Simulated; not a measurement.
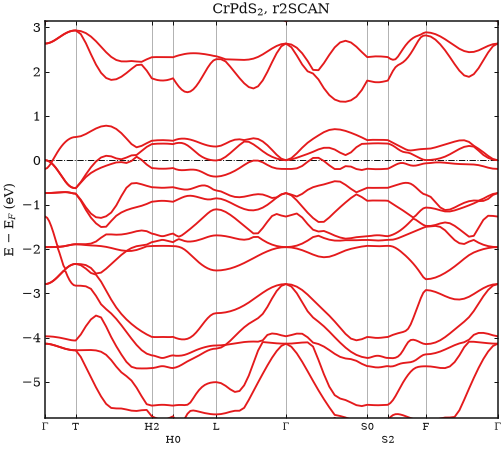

Band structure. Energies are counted from the Fermi level. The path runs straight from each named point to the next.

What lattice type does the k path imply?

A rhombohedral lattice: the path Γ–T–H2–H0–L–Γ–S0–S2–F–Γ runs through the special points of its Brillouin zone.

System: CrPdS$_{2}$, space group R3m (No. 160), 4 atoms in the cell.

Method: DFT with r2SCAN, PAW plane waves, no spin polarisation, 10×10×10 k mesh, 500 eV cutoff, Fermi-Dirac smearing of 0.1 eV.

Does this material conduct, going by its bands?

A metal: bands cross the Fermi level along this path.

Which levels at S0 lie nearest to the Fermi level?

At S0 the nearest levels lie 0.19 eV below and 0.38 eV above the Fermi level.

By band count a gap could open at this filling. What closes it?

The last band that the electron count would fill rises to 0.08 eV above the Fermi level between T and H2, leaving holes there, and the next band dips to 0.63 eV below it at T, holding electrons: an overlap of 0.71 eV.

The run has no spin polarisation, so a magnetic state may lie lower. The structure was built from a prototype or by substitution, so it need not be a known phase. The atoms aren't at rest in this cell (largest force 0.8 eV/Å), so the relaxed material can differ. The cell is at −8 GPa in this functional.

Run time: the run behind this (4 atoms in its input) took 1.9 min of wall time on one thread of Arm Neoverse V2, with a peak memory of 0.6 GiB. Launch command: `dft run input.yaml --threads 1 --pin off --max-ram 2560MiB --backend cpu --events-out ev --progress --plain --runs-dir out`. The host was shared, so the time is rough. The program was a development build.
